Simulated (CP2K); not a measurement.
# Near-edge X-ray absorption of hydroxyacetonitrile by TDDFT, part 2 of 3

Wanted: line positions and strengths at the C K and N K edges of hydroxyacetonitrile.

CP2K 2026.2; core excitations of hydroxyacetonitrile by linear-response TDDFT with core-valence separation.

So far. Step 2 (Relaxing the start structure): The optimisation converged. Bond lengths (Å): N1–C2 1.164, C2–C3 1.469, C3–O4 1.428, C–H 1.098 to 1.104, O–H 0.974. Step 4 (GW2X correction, C K edge): Against PBEh(45%) in aug-cc-pVDZ, the leading lines move by +6.76 eV (C2, to 288.96) and +6.55 eV (C3, to 291.68).

## 5. N K edge, PBEh(45%), aug-cc-pVDZ

Level of this step: core excitations by linear-response TDDFT with core-valence separation, all-electron GAPW, PBEh(45%) (CP2K).

One atom of each bonding pattern is excited: N1 (bonded to C).

run.inp

```
&GLOBAL
  PROJECT mol
  RUN_TYPE ENERGY
  PRINT_LEVEL LOW
  PREFERRED_DIAG_LIBRARY SCALAPACK
&END GLOBAL
&FORCE_EVAL
  &DFT
    BASIS_SET_FILE_NAME EMSL_BASIS_SETS
    POTENTIAL_FILE_NAME POTENTIAL
    AUTO_BASIS RI_XAS MEDIUM
    CHARGE 0
    &MGRID
      CUTOFF 300
      REL_CUTOFF 50
      NGRIDS 5
    &END MGRID
    &QS
      METHOD GAPW
    &END QS
    &POISSON
      PERIODIC NONE
      PSOLVER WAVELET
    &END POISSON
    &SCF
      SCF_GUESS RESTART
      EPS_SCF 1.0E-07
      MAX_SCF 60
    &END SCF
    &XC
      &XC_FUNCTIONAL
        &HYB_GGA_XC_PBEH
          _BETA 0.45
        &END HYB_GGA_XC_PBEH
      &END XC_FUNCTIONAL
      &HF
        FRACTION 0.45
        &MEMORY
          MAX_MEMORY 4800
        &END MEMORY
      &END HF
    &END XC
    &XAS_TDP
      &DONOR_STATES
        DEFINE_EXCITED BY_INDEX
        ATOM_LIST 1
        STATE_TYPES 1s
        N_SEARCH 4
        LOCALIZE
      &END DONOR_STATES
      TAMM_DANCOFF T
      N_EXCITED 30
      GRID N 150 200
      &KERNEL
        RI_REGION 3
        &XC_FUNCTIONAL
          &HYB_GGA_XC_PBEH
            _BETA 0.45
          &END HYB_GGA_XC_PBEH
        &END XC_FUNCTIONAL
        &EXACT_EXCHANGE
          FRACTION 0.45
        &END EXACT_EXCHANGE
      &END KERNEL
    &END XAS_TDP
    &LOCALIZE
    &END LOCALIZE
  &END DFT
  &SUBSYS
    &CELL
      ABC 12 12 12
      PERIODIC NONE
    &END CELL
    &TOPOLOGY
      &CENTER_COORDINATES
      &END CENTER_COORDINATES
    &END TOPOLOGY
    &COORD
      N     2.183340   -0.562324    0.122900
      C     1.128398   -0.075728    0.054841
      C    -0.245933    0.436054   -0.025302
      O    -1.157090   -0.569383   -0.471771
      H    -0.294905    1.247125   -0.764342
      H    -0.530890    0.856891    0.954751
      H    -1.082920   -1.332636    0.128922
    &END COORD
    &KIND N
      BASIS_SET aug-cc-pVDZ
      POTENTIAL ALL
    &END KIND
    &KIND C
      BASIS_SET aug-cc-pVDZ
      POTENTIAL ALL
    &END KIND
    &KIND O
      BASIS_SET aug-cc-pVDZ
      POTENTIAL ALL
    &END KIND
    &KIND H
      BASIS_SET aug-cc-pVDZ
      POTENTIAL ALL
    &END KIND
  &END SUBSYS
&END FORCE_EVAL
```

The run is started by

```sh
OMP_NUM_THREADS=2 cp2k.psmp -i run.inp -o run.out
```

Numbers of over 12 decimals in the logs are rounded to 6 here.

What it wrote:

```text
 [... SCF ...]
 Total energy:                                              -207.757651
 [...]
  # Start of calculations for donor state of type 1s for atom   1 of kind N
    The following localized MO(s) have been associated with the donor state(s)
    based on the overlap with the components of a minimal STO basis:
                                             Spin   MO index     overlap(sum)
                                                1          2          0.99390
    The next best overlap for spin 1 is 0.00000 for MO with index    1
    Mulliken population analysis retricted to the associated MO(s) yields:
                                                  Spin  MO index     charge
                                                     1         2      0.994
    Calculations done:
    First singlet XAS excitation energy (eV):                395.386157
  !===========================================================================!
  !     End of TDDFPT driven X-rays absorption spectroscopy calculations      !
  !===========================================================================!
 ENERGY| Total FORCE_EVAL ( QS ) energy [hartree]           -207.757651
```

Elapsed: 12 s, on 2 threads of Arm Neoverse V1, shared host; peak memory 1.2 GiB; 19 s of CPU time.

119 basis functions. The leading line of an atom is its first one with 35 % of the strongest within 2.5 eV of its lowest line over the strength cut. The first lines with a strength over 0.0015, states within 0.01 eV together:

| atom | energy (eV) | states | strength, one atom |
| --- | --- | --- | --- |
| N1 (bonded to C) | 395.39 | 1 | 0.0547 |
|  | 395.92 | 1 | 0.0545 |
|  | 401.53 | 1 | 0.0044 |
|  | 401.60 | 1 | 0.0027 |
|  | 401.87 | 1 | 0.0028 |
|  | 401.99 | 1 | 0.0038 |
|  | 404.01 | 1 | 0.0048 |

On this uncorrected scale the thresholds (GW2X ionisation energy less its shift, from the run below) lie at N1 401.1 eV; lines above them are discretised continuum.

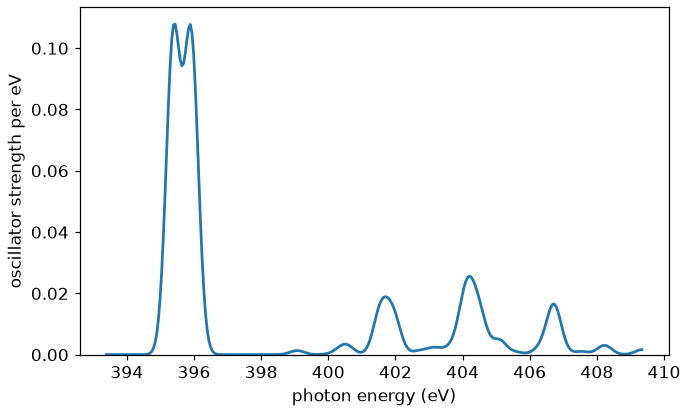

The N K spectrum of all atoms, Gaussian full width 0.5 eV.

## 6. GW2X correction, N K edge

Changed: GW2X switched on. The orbitals of the earlier run with this functional and basis are copied in, so most of the SCF is skipped.

run.inp, as its differences from that of step 5:

```diff
@@ -64,2 +64,4 @@
       &END KERNEL
+      &GW2X
+      &END GW2X
     &END XAS_TDP
```

What it wrote:

```text
 [... SCF ...]
 Total energy:                                              -207.757651
 [...]
  # Start of calculations for donor state of type 1s for atom   1 of kind N
    The following localized MO(s) have been associated with the donor state(s)
    based on the overlap with the components of a minimal STO basis:
                                             Spin   MO index     overlap(sum)
                                                1          2          0.99390
[...]
4                        0.000047
      Final GW2X shift for this donor MO (eV):   5.567932
    Calculations done:
    First singlet XAS excitation energy (eV):                400.954089
    Ionization potentials for XPS (GW2X):                    406.641274
  !===========================================================================!
  !     End of TDDFPT driven X-rays absorption spectroscopy calculations      !
  !===========================================================================!
 ENERGY| Total FORCE_EVAL ( QS ) energy [hartree]           -206.790297
```

Wall time 13 s (2 threads); peak memory 1.2 GiB; 20 s of CPU time.

The closing ENERGY line (-206.790 Ha) differs from the SCF total energy (-207.758 Ha); it is printed after the GW2X step and isn't used here.

Against PBEh(45%) in aug-cc-pVDZ, the leading line moves by +5.56 eV, to 400.95 eV.

| atom | GW2X shift (eV) | core ionisation energy (eV) | leading line (eV) | term value (eV) |
| --- | --- | --- | --- | --- |
| N1 | 5.57 | 406.64 | 400.95 | 5.69 |

## 7. Another functional, C K edge

Changed: functional from PBEh(45%) to PBE0.

run.inp

```
&GLOBAL
  PROJECT mol
  RUN_TYPE ENERGY
  PRINT_LEVEL LOW
  PREFERRED_DIAG_LIBRARY SCALAPACK
&END GLOBAL
&FORCE_EVAL
  &DFT
    BASIS_SET_FILE_NAME EMSL_BASIS_SETS
    POTENTIAL_FILE_NAME POTENTIAL
    AUTO_BASIS RI_XAS MEDIUM
    CHARGE 0
    &MGRID
      CUTOFF 300
      REL_CUTOFF 50
      NGRIDS 5
    &END MGRID
    &QS
      METHOD GAPW
    &END QS
    &POISSON
      PERIODIC NONE
      PSOLVER WAVELET
    &END POISSON
    &SCF
      SCF_GUESS ATOMIC
      EPS_SCF 1.0E-07
      MAX_SCF 60
    &END SCF
    &XC
      &XC_FUNCTIONAL
        &HYB_GGA_XC_PBEH
        &END HYB_GGA_XC_PBEH
      &END XC_FUNCTIONAL
      &HF
        FRACTION 0.25
        &MEMORY
          MAX_MEMORY 4800
        &END MEMORY
      &END HF
    &END XC
    &XAS_TDP
      &DONOR_STATES
        DEFINE_EXCITED BY_INDEX
        ATOM_LIST 2 3
        STATE_TYPES 1s 1s
        N_SEARCH 4
        LOCALIZE
      &END DONOR_STATES
      TAMM_DANCOFF T
      N_EXCITED 30
      GRID C 150 200
      &KERNEL
        RI_REGION 3
        &XC_FUNCTIONAL
          &HYB_GGA_XC_PBEH
          &END HYB_GGA_XC_PBEH
        &END XC_FUNCTIONAL
        &EXACT_EXCHANGE
          FRACTION 0.25
        &END EXACT_EXCHANGE
      &END KERNEL
    &END XAS_TDP
    &LOCALIZE
    &END LOCALIZE
  &END DFT
  &SUBSYS
    &CELL
      ABC 12 12 12
      PERIODIC NONE
    &END CELL
    &TOPOLOGY
      &CENTER_COORDINATES
      &END CENTER_COORDINATES
    &END TOPOLOGY
    &COORD
      N     2.183340   -0.562324    0.122900
      C     1.128398   -0.075728    0.054841
      C    -0.245933    0.436054   -0.025302
      O    -1.157090   -0.569383   -0.471771
      H    -0.294905    1.247125   -0.764342
      H    -0.530890    0.856891    0.954751
      H    -1.082920   -1.332636    0.128922
    &END COORD
    &KIND N
      BASIS_SET aug-cc-pVDZ
      POTENTIAL ALL
    &END KIND
    &KIND C
      BASIS_SET aug-cc-pVDZ
      POTENTIAL ALL
    &END KIND
    &KIND O
      BASIS_SET aug-cc-pVDZ
      POTENTIAL ALL
    &END KIND
    &KIND H
      BASIS_SET aug-cc-pVDZ
      POTENTIAL ALL
    &END KIND
  &END SUBSYS
&END FORCE_EVAL
```

What it wrote:

```text
 [... SCF ...]
 Total energy:                                              -207.751627
 [...]
  # Start of calculations for donor state of type 1s for atom   2 of kind C
    The following localized MO(s) have been associated with the donor state(s)
    based on the overlap with the components of a minimal STO basis:
                                             Spin   MO index     overlap(sum)
                                                1          4          0.99627
[...]
Mulliken population analysis retricted to the associated MO(s) yields:
                                                  Spin  MO index     charge
                                                     1         3      0.993
    Calculations done:
    First singlet XAS excitation energy (eV):                278.916291
  !===========================================================================!
  !     End of TDDFPT driven X-rays absorption spectroscopy calculations      !
  !===========================================================================!
 ENERGY| Total FORCE_EVAL ( QS ) energy [hartree]           -207.751627
```

It took 45 s on 2 threads; peak memory 1.2 GiB; 73 s of CPU time.

Against PBEh(45%) in aug-cc-pVDZ, the leading lines move by -5.44 eV (C2, to 276.76) and -6.21 eV (C3, to 278.92); the strength of C2's goes from 0.0491 to 0.0343. The next line of C2 over the strength cut lies 0.50 eV higher, against 0.31.

## 8. Another functional, N K edge

Changed: functional from PBEh(45%) to PBE.

run.inp, as its differences from that of step 5:

```diff
@@ -25,3 +25,3 @@
     &SCF
-      SCF_GUESS RESTART
+      SCF_GUESS ATOMIC
       EPS_SCF 1.0E-07
@@ -31,12 +31,5 @@
       &XC_FUNCTIONAL
-        &HYB_GGA_XC_PBEH
-          _BETA 0.45
-        &END HYB_GGA_XC_PBEH
+        &PBE
+        &END PBE
       &END XC_FUNCTIONAL
-      &HF
-        FRACTION 0.45
-        &MEMORY
-          MAX_MEMORY 4800
-        &END MEMORY
-      &END HF
     &END XC
@@ -56,9 +49,5 @@
         &XC_FUNCTIONAL
-          &HYB_GGA_XC_PBEH
-            _BETA 0.45
-          &END HYB_GGA_XC_PBEH
+          &PBE
+          &END PBE
         &END XC_FUNCTIONAL
-        &EXACT_EXCHANGE
-          FRACTION 0.45
-        &END EXACT_EXCHANGE
       &END KERNEL
```

What it wrote:

```text
 [... SCF ...]
 Total energy:                                              -207.748781
 [...]
  # Start of calculations for donor state of type 1s for atom   1 of kind N
    The following localized MO(s) have been associated with the donor state(s)
    based on the overlap with the components of a minimal STO basis:
                                             Spin   MO index     overlap(sum)
                                                1          2          0.99091
    The next best overlap for spin 1 is 0.00000 for MO with index    1
    Mulliken population analysis retricted to the associated MO(s) yields:
                                                  Spin  MO index     charge
                                                     1         2      0.991
    Calculations done:
    First singlet XAS excitation energy (eV):                380.045756
  !===========================================================================!
  !     End of TDDFPT driven X-rays absorption spectroscopy calculations      !
  !===========================================================================!
 ENERGY| Total FORCE_EVAL ( QS ) energy [hartree]           -207.748781
```

Elapsed: 36 s, on 2 threads; peak memory 0.95 GiB; 57 s of CPU time.

Against PBEh(45%) in aug-cc-pVDZ, the leading line moves by -15.34 eV, to 380.05 eV; the strength of N1's goes from 0.0547 to 0.0163, so the two may not be the same state. The next line of N1 over the strength cut lies 0.71 eV higher, against 0.53.

## 9. GW2X on another functional, C K edge

Changed: functional from PBEh(45%) to PBE0 and GW2X switched on. The orbitals of the earlier run with this functional and basis are copied in, so most of the SCF is skipped.

run.inp

```
&GLOBAL
  PROJECT mol
  RUN_TYPE ENERGY
  PRINT_LEVEL LOW
  PREFERRED_DIAG_LIBRARY SCALAPACK
&END GLOBAL
&FORCE_EVAL
  &DFT
    BASIS_SET_FILE_NAME EMSL_BASIS_SETS
    POTENTIAL_FILE_NAME POTENTIAL
    AUTO_BASIS RI_XAS MEDIUM
    CHARGE 0
    &MGRID
      CUTOFF 300
      REL_CUTOFF 50
      NGRIDS 5
    &END MGRID
    &QS
      METHOD GAPW
    &END QS
    &POISSON
      PERIODIC NONE
      PSOLVER WAVELET
    &END POISSON
    &SCF
      SCF_GUESS RESTART
      EPS_SCF 1.0E-07
      MAX_SCF 60
    &END SCF
    &XC
      &XC_FUNCTIONAL
        &HYB_GGA_XC_PBEH
        &END HYB_GGA_XC_PBEH
      &END XC_FUNCTIONAL
      &HF
        FRACTION 0.25
        &MEMORY
          MAX_MEMORY 4800
        &END MEMORY
      &END HF
    &END XC
    &XAS_TDP
      &DONOR_STATES
        DEFINE_EXCITED BY_INDEX
        ATOM_LIST 2 3
        STATE_TYPES 1s 1s
        N_SEARCH 4
        LOCALIZE
      &END DONOR_STATES
      TAMM_DANCOFF T
      N_EXCITED 30
      GRID C 150 200
      &KERNEL
        RI_REGION 3
        &XC_FUNCTIONAL
          &HYB_GGA_XC_PBEH
          &END HYB_GGA_XC_PBEH
        &END XC_FUNCTIONAL
        &EXACT_EXCHANGE
          FRACTION 0.25
        &END EXACT_EXCHANGE
      &END KERNEL
      &GW2X
      &END GW2X
    &END XAS_TDP
    &LOCALIZE
    &END LOCALIZE
  &END DFT
  &SUBSYS
    &CELL
      ABC 12 12 12
      PERIODIC NONE
    &END CELL
    &TOPOLOGY
      &CENTER_COORDINATES
      &END CENTER_COORDINATES
    &END TOPOLOGY
    &COORD
      N     2.183340   -0.562324    0.122900
      C     1.128398   -0.075728    0.054841
      C    -0.245933    0.436054   -0.025302
      O    -1.157090   -0.569383   -0.471771
      H    -0.294905    1.247125   -0.764342
      H    -0.530890    0.856891    0.954751
      H    -1.082920   -1.332636    0.128922
    &END COORD
    &KIND N
      BASIS_SET aug-cc-pVDZ
      POTENTIAL ALL
    &END KIND
    &KIND C
      BASIS_SET aug-cc-pVDZ
      POTENTIAL ALL
    &END KIND
    &KIND O
      BASIS_SET aug-cc-pVDZ
      POTENTIAL ALL
    &END KIND
    &KIND H
      BASIS_SET aug-cc-pVDZ
      POTENTIAL ALL
    &END KIND
  &END SUBSYS
&END FORCE_EVAL
```

What it wrote:

```text
 [... SCF ...]
 Total energy:                                              -207.751627
 [...]
  # Start of calculations for donor state of type 1s for atom   2 of kind C
    The following localized MO(s) have been associated with the donor state(s)
    based on the overlap with the components of a minimal STO basis:
                                             Spin   MO index     overlap(sum)
                                                1          4          0.99627
[...]
3                        0.007374
      Final GW2X shift for this donor MO (eV):  13.714664
    Calculations done:
    First singlet XAS excitation energy (eV):                292.630954
    Ionization potentials for XPS (GW2X):                    295.285419
  !===========================================================================!
  !     End of TDDFPT driven X-rays absorption spectroscopy calculations      !
  !===========================================================================!
 ENERGY| Total FORCE_EVAL ( QS ) energy [hartree]           -206.781383
```

It took 17 s on 2 threads; peak memory 1.2 GiB; 28 s of CPU time.

The closing ENERGY line (-206.781 Ha) differs from the SCF total energy (-207.752 Ha); it is printed after the GW2X step and isn't used here.

Against PBEh(45%) in aug-cc-pVDZ, the leading lines move by +8.51 eV (C2, to 290.71) and +7.50 eV (C3, to 292.63). The next line of C2 over the strength cut lies 0.50 eV higher, against 0.31.

| atom | GW2X shift (eV) | core ionisation energy (eV) | leading line (eV) | term value (eV) |
| --- | --- | --- | --- | --- |
| C2 | 13.95 | 294.00 | 290.71 | 3.29 |
| C3 | 13.71 | 295.29 | 292.63 | 2.66 |

## 10. Another basis, N K edge

Changed: basis from aug-cc-pVDZ to 6-31G*.

run.inp, as its differences from that of step 5:

```diff
@@ -25,3 +25,3 @@
     &SCF
-      SCF_GUESS RESTART
+      SCF_GUESS ATOMIC
       EPS_SCF 1.0E-07
@@ -87,3 +87,3 @@
     &KIND N
-      BASIS_SET aug-cc-pVDZ
+      BASIS_SET 6-31G*
       POTENTIAL ALL
@@ -91,3 +91,3 @@
     &KIND C
-      BASIS_SET aug-cc-pVDZ
+      BASIS_SET 6-31G*
       POTENTIAL ALL
@@ -95,3 +95,3 @@
     &KIND O
-      BASIS_SET aug-cc-pVDZ
+      BASIS_SET 6-31G*
       POTENTIAL ALL
@@ -99,3 +99,3 @@
     &KIND H
-      BASIS_SET aug-cc-pVDZ
+      BASIS_SET 6-31G*
       POTENTIAL ALL
```

What it wrote:

```text
 [... SCF ...]
 Total energy:                                              -207.715255
 [...]
  # Start of calculations for donor state of type 1s for atom   1 of kind N
    The following localized MO(s) have been associated with the donor state(s)
    based on the overlap with the components of a minimal STO basis:
                                             Spin   MO index     overlap(sum)
                                                1          2          0.99610
    The next best overlap for spin 1 is 0.00000 for MO with index    1
    Mulliken population analysis retricted to the associated MO(s) yields:
                                                  Spin  MO index     charge
                                                     1         2      0.996
    Calculations done:
    First singlet XAS excitation energy (eV):                395.473802
  !===========================================================================!
  !     End of TDDFPT driven X-rays absorption spectroscopy calculations      !
  !===========================================================================!
 ENERGY| Total FORCE_EVAL ( QS ) energy [hartree]           -207.715255
```

The job ended after 28 s (2 threads; peak memory 1 GiB; 43 s of CPU time).

Against PBEh(45%) in aug-cc-pVDZ, the leading line moves by +0.08 eV, to 395.47 eV.

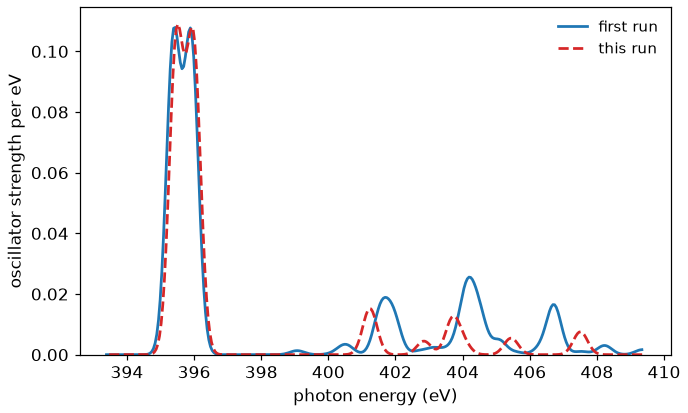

This run beside the first.

[end of part 2 of 3]

[Banner, clock and machine lines of the logs are left out without a mark of their own.]

[Logs are printed without paths, hosts, clocks, repeated set-up lines and the standing remarks that a program may print on its own settings, such as how far it seeks lower states.]

[Hosts, paths, dates, database ids (printed as entryN), source tags and the programs' standing remarks are cut or masked in the printed files.]
